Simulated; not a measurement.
# Where the states of liquid mixture of 1,4-dioxane and H₂O at 300 K lie

Liquid mixture of 1,4-dioxane and H₂O at 300 K. The cell, 141 atoms, is a snapshot of molecular dynamics with a classical force field. A PBE calculation by the program (a plane-wave cutoff of 420 eV and the Γ point alone). The curves show what each element contributes.

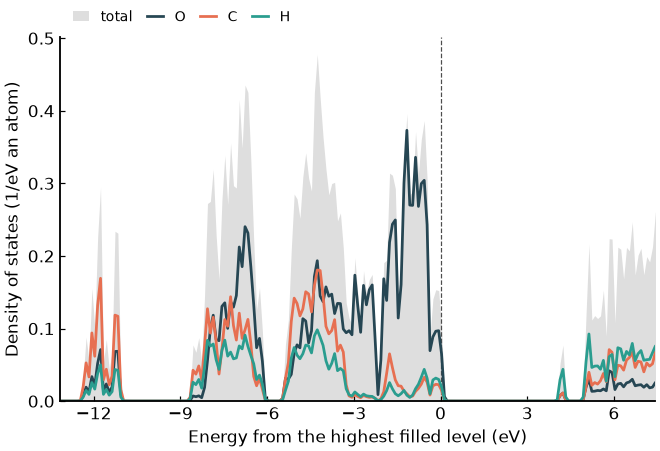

Filled and empty levels are 4.2 eV apart. Only the Γ point was run; other k-points may narrow this a little. The uppermost 1.5 eV of filled states are mostly O p (about 85 %). In the first eV above the gap, H s has the largest share (about 45 %). Above the gap the curves fall short of the total, since atomic orbitals describe the empty states only in part. The lone peak at 4.2 eV is a single level: the Γ point catches only the bottom of that band, and more k-points would fill the empty stretch above it. Gaps from PBE are as a rule too small. This cell is one sample of the disorder; single levels at the edges of the gap, and with them its width, differ from sample to sample.

Measured cost: 6.5 s on 8 threads of Intel Xeon Platinum 8488C (Sapphire Rapids), shared host (SCF and DOS, PBE+D4, H86C24O31, 141 atoms, k-mesh 1×1×1, cutoff 420 eV).
